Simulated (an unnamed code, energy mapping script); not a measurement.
## TiBr2 in the CdI2 structure: J from the energies of magnetic orders

How strongly do the moments of TiBr2 in the CdI2 structure couple under PBE+U (0.6 eV)? The plan is to run several orders and fit a Heisenberg model.

Method: PBE with U = 0.6 eV on Ti d, ortho-atomic projectors; plane waves, U on orthogonalised atomic orbitals unless named otherwise, collinear spin, no spin–orbit coupling, in the unnamed code.

## 1. The starting structure

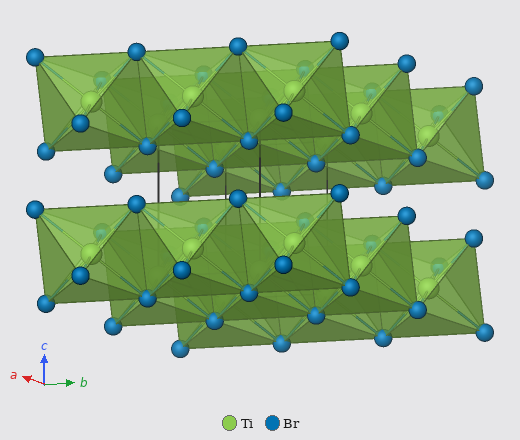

Start, viewed from a free direction; titanium green, bromine blue. 2×2×1 cells are drawn. Some periodic images of atoms are drawn too.

Coordinates:

```cif
data_structure
_symmetry_space_group_name_H-M 'P 1'
_symmetry_Int_Tables_number 1
_cell_length_a 3.8551
_cell_length_b 3.8551
_cell_length_c 5.9366
_cell_angle_alpha 90.000
_cell_angle_beta 90.000
_cell_angle_gamma 120.000
_cell_volume 76.41
loop_
_atom_site_label
_atom_site_type_symbol
_atom_site_fract_x
_atom_site_fract_y
_atom_site_fract_z
_atom_site_occupancy
Ti1 Ti 0.00000 0.00000 0.00000 1
Br2 Br 0.33333 0.66667 0.25366 1
Br3 Br 0.66667 0.33333 0.74634 1
```

This cell was built for the study (CdI2 prototype, lattice guessed from radii), not taken from an experiment; the compound need not form in this structure.

The cell was relaxed beforehand in the unnamed code under PBEsol with U = 3 eV on Ti d, ortho-atomic projectors, D3(BJ) dispersion, from parallel moments.

A Hubbard U penalises fractional filling of the shell. It raises the cost of virtual hops to the neighbours, so couplings that rest on such hops usually weaken.

## 2. Which atoms carry moments

One run in the crystal's own cell, under PBE with U = 2.4 eV on Ti d, ortho-atomic projectors, shows which elements keep a moment. Transition or f elements with 0.3 μB or more enter the spin model; moments induced on other atoms do not.

input.yaml reads:

```yaml
crystal:
  lattice:
    - [3.855126754, 0.0, 0.0]
    - [-1.927563377, 3.338637704, 0.0]
    - [0.0, 0.0, 5.936630439]
  atoms:
    - { symbol: Ti, position: [0.0, 0.0, 0.0], spin: 1.0 }
    - { symbol: Br, position: [0.333333333, 0.666666667, 0.253661965] }
    - { symbol: Br, position: [0.666666667, 0.333333333, 0.746338035] }
magnetization:
  spin_polarized: true
kpoints:
  mp_grid: { grid: [8, 8, 5] }
hamiltonian:
  xc: pbe
  hubbard:
    sites: [{ species: Ti, l: d, u_eff: 2.4 }]
    projectors: ortho-atomic
scf:
  occupations: { method: fermi_dirac, width: 0.05 }
output:
  eigenvalues: true
```

Launch:

```console
> dft run input.yaml --threads 4 --pin off --max-ram 8192MiB --backend cpu --events-out ev --progress --plain --runs-dir out
```

Numbers of over 12 decimals in the logs are rounded to 6 here.

What it wrote:

```text
Engine: dft, aarch64-unknown-linux-gnu
Pseudopotentials: kind: paw
Pseudopotential: Ti, paw, valence charge 12, recommended cutoff 420 eV (normal), Ti.paw
Pseudopotential: Br, paw, valence charge 7, recommended cutoff 420 eV (normal), Br.paw
Functional definition: PBE
  parameter kappa = 0.804
  parameter beta = 0.066725
  exchange = pbe_x(kappa = kappa, mu = beta*pi^2/3)
  correlation = pbe_c(beta = beta)
Crystal: 3 atoms, lattice volume = 76.410 Å³
Basis set: ecut = 420 eV, 1495 PW (Γ)
Bands: 18, of which v1, the nominal top of the filled ones, is band 13 counted from 1 (12 counted from 0)
Symmetry: 12 space group operations
Space group: P-3m1 (ITA 164), of the structure as read, at distance tolerance 4.2e-5 Å
Magnetic group: BNS 164.85 (UNI 1315), of the structure as read, at distance tolerance 4.2e-5 Å
k-points: 40 of 320
Non-local potential: Ti, projectors of the file, l = 0: 3, l = 1: 2, l = 2: 3, l = 3: 1
Non-local potential: Br, projectors of the file, l = 0: 2, l = 1: 2, l = 2: 2
PAW form: soft (Blöchl's): semilocal exchange-correlation on the pseudo side does not see the compensation charge
PAW one-centre angular grid: Ti, 590 points (default); XC on 64 Gauss nodes
PAW one-centre angular grid: Br, 110 points (default); XC on 64 Gauss nodes
Initial density: superposition of atomic densities (chi_scale 0.1, normalization cell, long waves kept (reshape's long-wave potential 0.07 eV rms))
Starting moments: Σ|m| = 1 μB on 1 of 3 sites
Initial wavefunctions: pseudopotential atomic-orbital guess
Functional: x = pbe(κ = 0.804, μ = 0.219515), c = pbe(β = 0.066725)
SCF iter   1: F=—  HF=-8070.959737 eV  |F-HF|=—  |Δ(HF+E_count)|=         —  Δρ=1.09e-1 (↑1.09e-1 ↓3.94e-2)  dr2=3.59e1  dr2_m=1.08e0  M=2.037 μB ∫|m|=2.543 μB  β_m=1.00  ethr=3.10e-3  ⟨swp⟩=6.1  Hψ=7445  notcnv=0
preconditioner: auto → Kerker (q_TF=auto, 2.280 Å⁻¹)  [metal: Δε(μ)=0.008 eV  Ē_g=6.940 eV  σ=0.050 eV  W_gap=0.04  n_scr=22 (ndim 8)  ℏωp=18.0 eV  f_vac=0.006  D(μ)=4.44/eV (n_scr^D=36)]
spin=Collinear: Kerker preconditioning applied to the charge; magnetization (m = ρ↑ − ρ↓) channel mixes plain (no charge-response kernel on spin).
SCF iter   2: F=—  HF=-8067.708300 eV  |F-HF|=—  |Δ(HF+E_count)|=    3.25e0  Δρ=2.12e-2 (↑2.12e-2 ↓1.82e-2)  dr2=3.26e0  dr2_m=6.72e-2  M=2.000 μB ∫|m|=2.241 μB  β_m=0.30  ethr=3.10e-3  ⟨swp⟩=3.0  Hψ=3876  notcnv=0
SCF iter   3: F=—  HF=-8067.621706 eV  |F-HF|=—  |Δ(HF+E_count)|=   8.66e-2  Δρ=2.06e-2 (↑2.06e-2 ↓1.18e-2)  dr2=1.53e0  dr2_m=7.91e-2  M=2.000 μB ∫|m|=2.177 μB  β_m=0.30  ethr=3.10e-3  ⟨swp⟩=2.0  Hψ=2133  notcnv=0
[...]
SCF iter  14: F=-8068.043880 eV  HF=-8068.043880 eV  |F-HF|=6.63e-8  |Δ(HF+E_count)|=   5.52e-7  Δρ=4.78e-6 (↑4.78e-6 ↓3.51e-6)  dr2=4.80e-8  dr2_m=2.72e-9  M=2.000 μB ∫|m|=2.075 μB  β_m=0.98  ethr=3.85e-10  ⟨swp⟩=5.0  Hψ=5815  notcnv=0
SCF iter  15: F=-8068.043880 eV  HF=-8068.043880 eV  |F-HF|=1.20e-8  |Δ(HF+E_count)|=   7.53e-8  Δρ=1.10e-6 (↑1.10e-6 ↓1.09e-6)  dr2=5.25e-9  dr2_m=6.79e-11  M=2.000 μB ∫|m|=2.075 μB  ethr=1.85e-10  ⟨swp⟩=1.1  Hψ=4201  notcnv=0
SCF 1 converged in 15 iterations: F = -8068.043880 eV  dr2 = 5.25e-9
[...]
Symmetry: 4 space group operations
k-points: 93 of 320
[...]
Starting moments: Σ|m| = 1 μB on 1 of 3 sites; this step starts from the density that it was given
[...]
spin=Collinear: Resta preconditioning applied to the charge; magnetization (m = ρ↑ − ρ↓) channel mixes plain (no charge-response kernel on spin).
[...]
SCF 2 converged in 4 iterations: F = -8068.043880 eV  dr2 = 1.66e-8
an SCF along what the orbitals of the run's state read of its open shells (or to have them read: on a GPU, or by another smearing), with 8 of the crystal's symmetry operations given up (93 k-points in place of 40), reached no lower state that the run goes on to. This is no proof of a minimum
SCF converged after 15 iterations
an eigenvalue changed by more than its tolerance at an iteration that met the thresholds in force, so the SCF went on 1 time: the last check found none over its tolerance
Magnetization: 2.0000 μB (14.0000 up, 12.0000 down)
Absolute magnetization: 2.0733 μB (∫|ρ↑−ρ↓|, with the PAW one-centre terms)
Spin contamination: 0.0064 ħ² per cell (⟨S²⟩ above its minimum at these occupations)
Per-site moments (μB) at R_I (Å): [(1.610074, 1.108522), (-0.00543366, 1.108522), (-0.00543366, 1.108522)]
Free energy (F): -8068.043880 eV
Harris-Foulkes:  -8068.043880 eV  (|F-HF|=1.20e-8)
Internal energy: -8068.043880 eV  (E = F + TS)
E sigma→0 (E₀):  -8068.043880 eV
Fermi energy:    7.659239 eV
--- Per-component energies (eV) ---
  E_band       = -244.436947
  E_kinetic    = 540.858275
  E_local      = -1787.387114  (includes V_loc(G=0)·N_el)
  E_nonlocal   = 154.424156
  E_hartree    = 687.907943
  E_xc         = -626.608153
  E_vxc        = -329.179881  (∫ρ·V_xc dr)
  E_hubbard    = 0.857286  (on-site DFT+U / exact-exchange correction)
  E_vhub       = -1.564061  (the Hubbard potential's part of the band-sum identity)
  E_paw        = -5543.490293  (= ΣΔE_a)
  E_vpaw       = -197.403569  (= ΣTr[D̂ρ^β])
  E_aug_tail   = 0.000130  (compensation charges beyond the density's cutoff)
  E_ewald      = -1494.606108
  E_smearing   = -0.000000  (= −TS)
  E_closure    = -0.000000  (closes the sum)
  Σ components = -8068.043880   (vs F -8068.043880, Δ=0.00e0)
--- Band table (eV; the first three rows and the last of 80) ---
  k-point 0 ↑: bands = [... 9 lower, 4.3056, 4.3056, 4.6859, 5.7632, 5.7632, 8.5710, 9.5193, 9.6635, ... 1 higher]
  k-point 1 ↑: bands = [... 9 lower, 4.1712, 4.2456, 4.2456, 5.7557, 5.7557, 8.5595, 9.7380, 9.7380, ... 1 higher]
  k-point 2 ↑: bands = [... 9 lower, 3.2417, 4.1398, 4.1398, 5.7435, 5.7435, 8.5419, 9.8634, 9.8634, ... 1 higher]
  k-point 39 ↓: bands = [... 9 lower, 2.6928, 3.5763, 3.6704, 9.5988, 10.4179, 10.5757, 10.7732, 10.9461, ... 1 higher]
Occupation matrices written to <dir>
```

Elapsed: 9.8 s, on 4 threads of Arm Neoverse V2, shared host; peak memory 0.81 GiB.

Spin moment in the sphere by atom:

```tsv
atom	spin moment in the sphere (μB)
Ti1	1.61
Br2	-0.01
Br3	-0.01
```

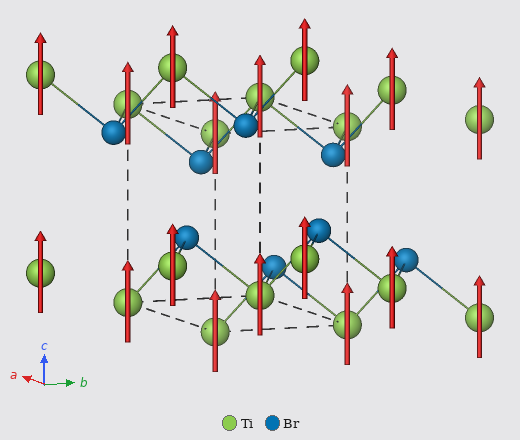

Spin moment in the sphere as arrows, the longest 1.61 μB. Up and down stand for the sign. Arrows give size and sign along the axis of quantisation, drawn up and down the page. Bonds to atoms that aren't drawn are left out. 2×2×1 cells are drawn. Some periodic images of atoms are drawn too.

The run ends ferromagnetic; Ti carries the moments.

## 3. A run to fix the orbital filling

A corrected shell can settle in several orbital fillings. One parallel run, with an occupation width a fifth wider than the orders use, therefore is to supply the occupation matrices. All orders start from them.

Edit input.yaml of step 2 so:

```diff
@@ -16,6 +16,6 @@
   hubbard:
-    sites: [{ species: Ti, l: d, u_eff: 2.4 }]
+    sites: [{ species: Ti, l: d, u_eff: 0.6 }]
     projectors: ortho-atomic
 scf:
-  occupations: { method: fermi_dirac, width: 0.05 }
+  occupations: { method: fermi_dirac, width: 0.06 }
 output:
```

What it wrote:

```text
[...]
Crystal: 3 atoms, lattice volume = 76.410 Å³
Basis set: ecut = 420 eV, 1495 PW (Γ)
Bands: 18, of which v1, the nominal top of the filled ones, is band 13 counted from 1 (12 counted from 0)
Symmetry: 12 space group operations
[...]
k-points: 40 of 320
[...]
Starting moments: Σ|m| = 1 μB on 1 of 3 sites
[...]
SCF iter   1: F=—  HF=-8073.562187 eV  |F-HF|=—  |Δ(HF+E_count)|=         —  Δρ=1.21e-1 (↑1.21e-1 ↓5.62e-2)  dr2=5.15e1  dr2_m=9.36e-1  M=2.045 μB ∫|m|=2.328 μB  β_m=1.00  ethr=3.10e-3  ⟨swp⟩=6.2  Hψ=7463  notcnv=0
[...]
SCF iter  15: F=-8068.763143 eV  HF=-8068.763143 eV  |F-HF|=4.74e-9  |Δ(HF+E_count)|=   8.23e-8  Δρ=2.61e-6 (↑2.61e-6 ↓4.83e-7)  dr2=2.72e-9  dr2_m=1.19e-9  M=2.000 μB ∫|m|=2.078 μB  ethr=2.08e-10  ⟨swp⟩=1.1  Hψ=4300  notcnv=0
SCF 1 converged in 15 iterations: F = -8068.763143 eV  dr2 = 2.72e-9
[...]
SCF converged after 15 iterations
Magnetization: 2.0000 μB (14.0000 up, 12.0000 down)
Absolute magnetization: 2.0780 μB (∫|ρ↑−ρ↓|, with the PAW one-centre terms)
[...]
Per-site moments (μB) at R_I (Å): [(1.572352, 1.108522), (-0.0037584, 1.108522), (-0.0037584, 1.108522)]
Free energy (F): -8068.763143 eV
[...]
Internal energy: -8068.757019 eV  (E = F + TS)
E sigma→0 (E₀):  -8068.760081 eV
Entropy (-TS):   -0.006124 eV (-2.041 meV/atom)
Fermi energy:    7.777478 eV
[...]
--- Band table (eV; the first three rows and the last of 80) ---
  k-point 0 ↑: bands = [... 9 lower, 4.2448, 4.2448, 4.6114, 6.7696, 6.7696, 7.8455, 9.2611, 9.2611, ... 1 higher]
  k-point 1 ↑: bands = [... 9 lower, 4.0940, 4.1837, 4.1837, 6.7619, 6.7619, 7.8484, 9.3369, 9.3369, ... 1 higher]
  k-point 2 ↑: bands = [... 9 lower, 3.1160, 4.0775, 4.0775, 6.7492, 6.7492, 7.8423, 9.4637, 9.4637, ... 1 higher]
  k-point 39 ↓: bands = [... 9 lower, 2.6399, 3.4592, 3.5496, 8.9783, 9.7685, 9.9862, 10.2125, 10.4503, ... 1 higher]
Occupation matrices written to <dir>
```

Elapsed: 2.2 s, on 4 threads; peak memory 0.41 GiB; 7.8 s of CPU time.

Numbers from this step:

| Quantity | Value |
| --- | --- |
| final state | ferromagnetic |
| electrons in the corrected shells | 2.825 e |
| largest moment | 1.572 μB |

## 4. Order 1: parallel, cell A of 6 atoms

Each cell gets its own parallel run on the same mesh, so that most of the mesh error cancels in the differences.

input.yaml reads:

```yaml
crystal:
  lattice:
    - [-3.855126754, 0.0, 0.0]
    - [0.0, 0.0, -5.936630439]
    - [0.0, -6.677275408, 0.0]
  atoms:
    - { symbol: Ti, position: [0.5, 0.0, 0.5], spin: 1.0 }
    - { symbol: Ti, position: [0.0, 0.0, 0.0], spin: 1.0 }
    - { symbol: Br, position: [0.500000001, 0.746338035, 0.166666666] }
    - { symbol: Br, position: [0.0, 0.746338035, 0.666666666] }
    - { symbol: Br, position: [0.0, 0.253661965, 0.333333334] }
    - { symbol: Br, position: [0.499999999, 0.253661965, 0.833333334] }
magnetization:
  spin_polarized: true
kpoints:
  mp_grid: { grid: [7, 5, 4] }
hamiltonian:
  xc: pbe
  hubbard:
    sites:
      - { species: Ti, l: d, u_eff: 0.6 }
      - { site: 0, l: d, u_eff: 0.6, starting_ns: [{ spin: up, occupation_matrix: ti1_major }, { spin: down, occupation_matrix: ti1_minor }] }
      - { site: 1, l: d, u_eff: 0.6, starting_ns: [{ spin: up, occupation_matrix: ti1_major }, { spin: down, occupation_matrix: ti1_minor }] }
    projectors: ortho-atomic
    occupation_matrices:
      ti1_major:
        matrix:
          - [0.166, 0.0, 0.0, 0.0, 0.0]
          - [0.0, 0.526, 0.0, 0.0, -0.368]
          - [0.0, 0.0, 0.526, -0.368, 0.0]
          - [0.0, 0.0, -0.368, 0.587, 0.0]
          - [0.0, -0.368, 0.0, 0.0, 0.587]
      ti1_minor:
        matrix:
          - [0.044, 0.0, 0.0, 0.0, 0.0]
          - [0.0, 0.112, 0.0, 0.0, 0.055]
          - [0.0, 0.0, 0.112, 0.055, 0.0]
          - [0.0, 0.0, 0.055, 0.082, 0.0]
          - [0.0, 0.055, 0.0, 0.0, 0.082]
scf:
  occupations: { method: fermi_dirac, width: 0.05 }
output:
  eigenvalues: true
  write_density: true
  write_potential: true
  elf: true
  volumetric_format: npy
```

What it wrote:

```text
[...]
Crystal: 6 atoms, lattice volume = 152.819 Å³
Basis set: ecut = 420 eV, 2989 PW (Γ)
Bands: 33, of which v1, the nominal top of the filled ones, is band 26 counted from 1 (25 counted from 0)
Symmetry: 8 space group operations
[...]
k-points: 44 of 140
[...]
Starting moments: Σ|m| = 2 μB on 2 of 6 sites
[...]
SCF iter   1: F=—  HF=-16147.337514 eV  |F-HF|=—  |Δ(HF+E_count)|=         —  Δρ=1.24e-1 (↑1.24e-1 ↓5.60e-2)  dr2=1.05e2  dr2_m=2.11e0  M=4.299 μB ∫|m|=4.721 μB  β_m=1.00  ethr=3.10e-3  ⟨swp⟩=8.1  Hψ=13817  notcnv=0
[...]
SCF iter  15: F=-16137.524839 eV  HF=-16137.524839 eV  |F-HF|=1.75e-8  |Δ(HF+E_count)|=   1.82e-7  Δρ=1.66e-6 (↑1.66e-6 ↓1.20e-6)  dr2=1.44e-8  dr2_m=4.74e-10  M=4.000 μB ∫|m|=4.155 μB  ethr=1.92e-10  ⟨swp⟩=6.7  Hψ=9436  notcnv=0
SCF 1 converged in 15 iterations: F = -16137.524839 eV  dr2 = 1.44e-8
[...]
SCF converged after 15 iterations
Magnetization: 4.0000 μB (28.0000 up, 24.0000 down)
Absolute magnetization: 4.1551 μB (∫|ρ↑−ρ↓|, with the PAW one-centre terms)
[...]
Per-site moments (μB) at R_I (Å): [(1.572733, 1.108522), (1.572733, 1.108522), (-0.00366449, 1.108522), (-0.00366449, 1.108522), (-0.00366449, 1.108522), (-0.00366449, 1.108522)]
Free energy (F): -16137.524839 eV
[...]
Internal energy: -16137.519081 eV  (E = F + TS)
E sigma→0 (E₀):  -16137.521960 eV
Entropy (-TS):   -0.005758 eV (-0.960 meV/atom)
Fermi energy:    7.776856 eV
[...]
--- Specified on-site occupations, and those of the state reported ---
  electrons in the specified blocks: 5.6480 specified, 5.6485 found
  site 1 (l=d) ↑: largest change of an orbital's occupation 0.0061; electrons 2.3920 specified, 2.3927 found; spectral distance 0.0081
[...]
site 1 (l=d) ↓: largest change of an orbital's occupation 0.0005; electrons 0.4320 specified, 0.4316 found; spectral distance 0.0008
[...]
--- Band table (eV; the first three rows and the last of 88) ---
  k-point 0 ↑: bands = [... 22 lower, 4.2450, 4.6119, 6.5612, 6.7677, 6.7679, 7.6283, 7.8549, 8.2372, ... 3 higher]
  k-point 1 ↑: bands = [... 22 lower, 4.0531, 4.4792, 6.6124, 6.7877, 6.9411, 7.5279, 7.9356, 8.2058, ... 3 higher]
  k-point 2 ↑: bands = [... 22 lower, 4.0499, 4.0499, 6.7219, 6.7219, 7.2674, 7.2674, 8.0743, 8.0743, ... 3 higher]
  k-point 43 ↓: bands = [... 22 lower, 3.6201, 3.8032, 8.6117, 8.7240, 9.6977, 9.8036, 9.8550, 9.9132, ... 3 higher]
Occupation matrices written to <dir>
```

It took 10 s on 4 threads; peak memory 0.72 GiB.

Spin moment in the sphere by atom:

```tsv
atom	spin moment in the sphere (μB)
Ti1	1.57
Ti2	1.57
Br3	0.00
Br4	0.00
Br5	0.00
Br6	0.00
```

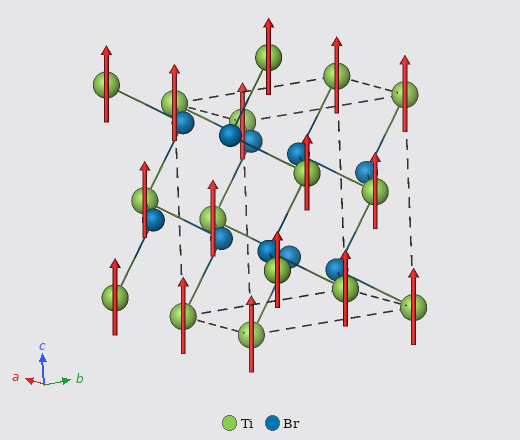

Spin moment in the sphere as arrows, the longest 1.57 μB. Up and down stand for the sign. Arrows give size and sign along the axis of quantisation, drawn up and down the page. 2×1×1 cells are drawn. Some periodic images of atoms are drawn too.

The run ends ferromagnetic.

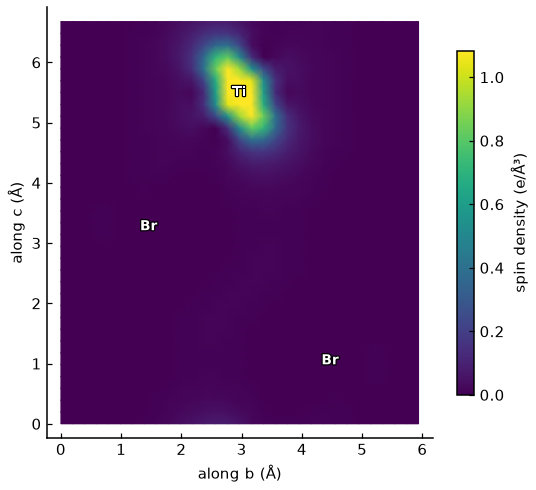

Spin density in the bc plane at fractional x = 0.000, with atoms of Ti and Br within 0.2 Å of it. The map starts off the cell's origin, so that atoms lie inside it.

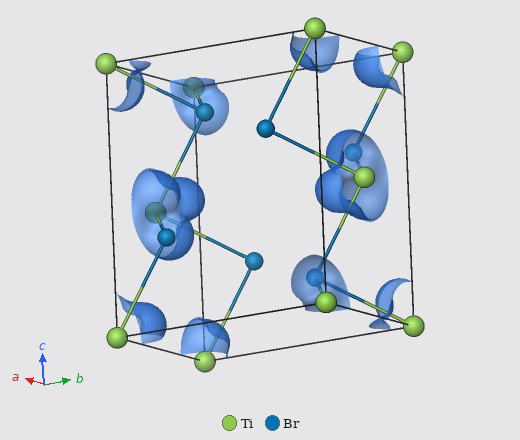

Surface of spin density = 0.077 e/Å³, which holds about 70 % of the integral of its size.

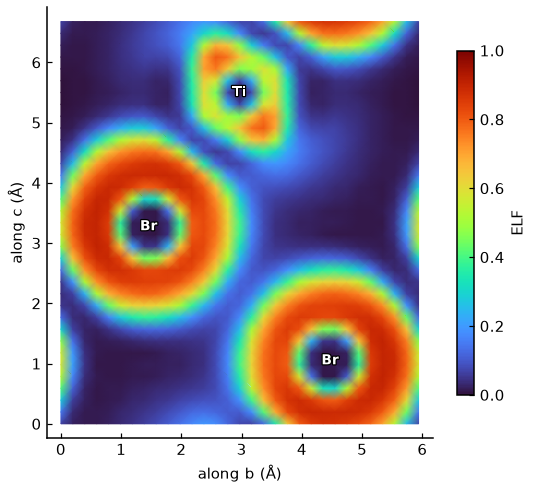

ELF in the bc plane at fractional x = 0.000, with atoms of Ti and Br within 0.2 Å of it. It is the smooth field of the valence electrons, not physical close to the nuclei. The map starts off the cell's origin, so that atoms lie inside it.

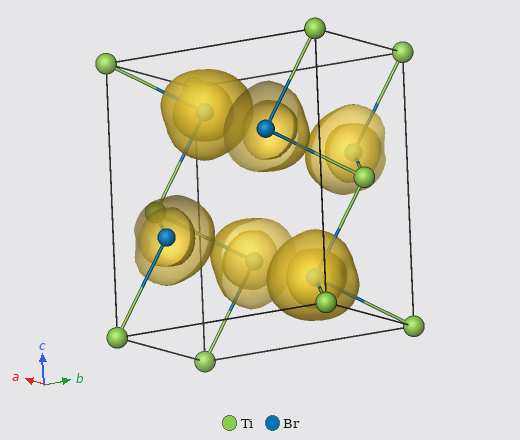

Surface of ELF = 0.83.

(Continued in part 2 of 3.)

[Logs and program files are shortened in this print: banners, set-up blocks, solver, clock and traceback lines can be left out without a mark of their own.]

[Logs are printed without paths, hosts, clocks, repeated set-up lines and the standing remarks that a program may print on its own settings, such as how far it seeks lower states.]

[Hosts, paths, dates, database ids (printed as entryN), source tags and the programs' standing remarks are cut or masked in the printed files.]

[Where a cell is said to come from a database of computed structures, the database is the Materials Project.]
